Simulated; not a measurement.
System: Ni(111).

The structure is that after relaxation.

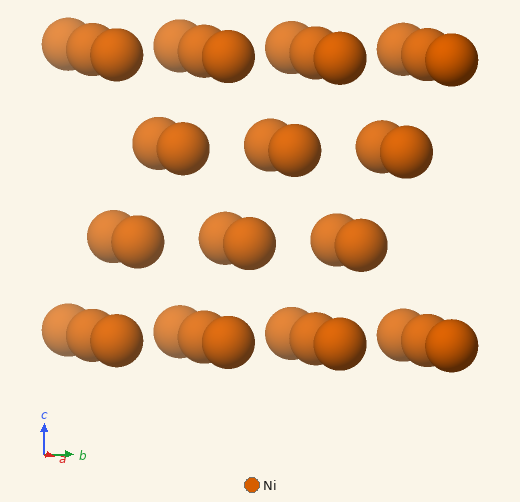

The structure (nickel orange). 2×3×1 cells are drawn. Some periodic images of atoms are drawn too.

The cell holds 4 atoms: 4 Ni. Cell: a = 2.489 Å, b = 2.489 Å, c = 24.097 Å, α = 90.0°, β = 90.0°, γ = 60.0°. Vacuum lies along c.

```
Ni
1.0
     2.48902    0.00000    0.00000
     1.24451    2.15555    0.00000
     0.00000    0.00000   24.09682
Ni
4
Direct
  0.00000 0.00000 0.37349
  0.33333 0.33333 0.45783
  0.66667 0.66667 0.54189
  0.00000 0.00000 0.62510
```

Level of theory: plane-wave DFT, PBE, built-in PAW. Settings: cutoff 420 eV, 12×12×1 k-mesh, smearing width 0.1 eV, collinear spin, metal Ni, face 111, adsorbate O, site fcc, 4 layers, coverage 0, starting moments 0.7 0.7 0.7 0.7 μB. The run is spin-polarised. Values taken over the cell's volume include its vacuum.

Running mean over 2.032 Å of the planar mean; the ramp of the sawtooth is left out.

**Question.** What does the calculation give for the electron's electrostatic potential energy less the Fermi level against z?

In the vacuum the potential turns flat, and its height over the Fermi level, 5.08 eV, is the work function of the face beside that plateau.

The electron's electrostatic potential energy less the Fermi level by z:

| z (Å) | electron's electrostatic potential energy less the Fermi level (eV) |
| --- | --- |
| 3 | 5.08 |
| 4 | 5.08 |
| 5 | 5.08 |
| 6 | 5.03 |
| 7 | 4.40 |
| 8 | -3.19 |
| 9 | -10.0 |
| 10 | -10.3 |
| 11 | -10.4 |
| 12 | -10.5 |
| 13 | -10.4 |
| 14 | -10.6 |
| 15 | -10.2 |
| 16 | -3.97 |
| 17 | 4.26 |
| 18 | 5.01 |
| 19 | 5.07 |
| 20 | 5.07 |
| 21 | 5.07 |

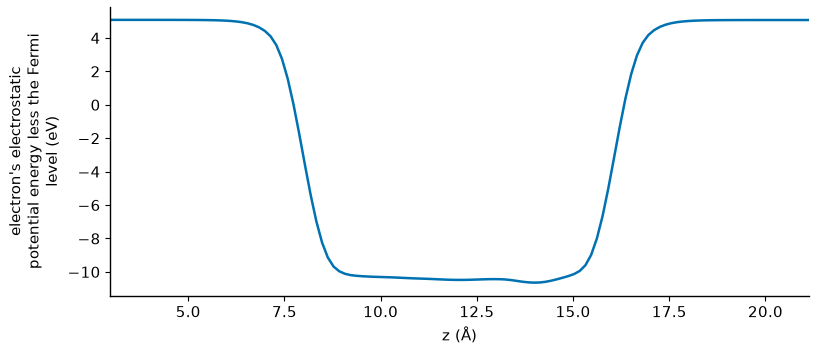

Electron's electrostatic potential energy less the Fermi level against z.

Measured cost of this study's runs, whether or not they are used above (PBE, spin-polarised, cutoff 420 eV), all on 4 threads of AMD EPYC 9R45 (Zen 5), shared host:

| run | formula | atoms | k-mesh | wall time |
| --- | --- | --- | --- | --- |
| relaxation of atoms | Ni | 4 | 12×12×1 | 7 s |
| relaxation of atoms and DOS | Ni16O | 17 | 6×6×1 | 97 s |
| relaxation of atoms | Ni4O | 5 | 12×12×1 | 16 s |

[Logs are printed without paths, hosts, clocks, repeated set-up lines and the standing remarks that a program may print on its own settings, such as how far it seeks lower states.]

[Hosts, paths, dates, database ids (printed as entryN), source tags and the programs' standing remarks are cut or masked in the printed files.]

[Maps of the electrostatic potential energy from the program leave out the sawtooth potential of an applied field or a dipole correction, so their vacuum need not be flat; planar profiles and work functions include it.]
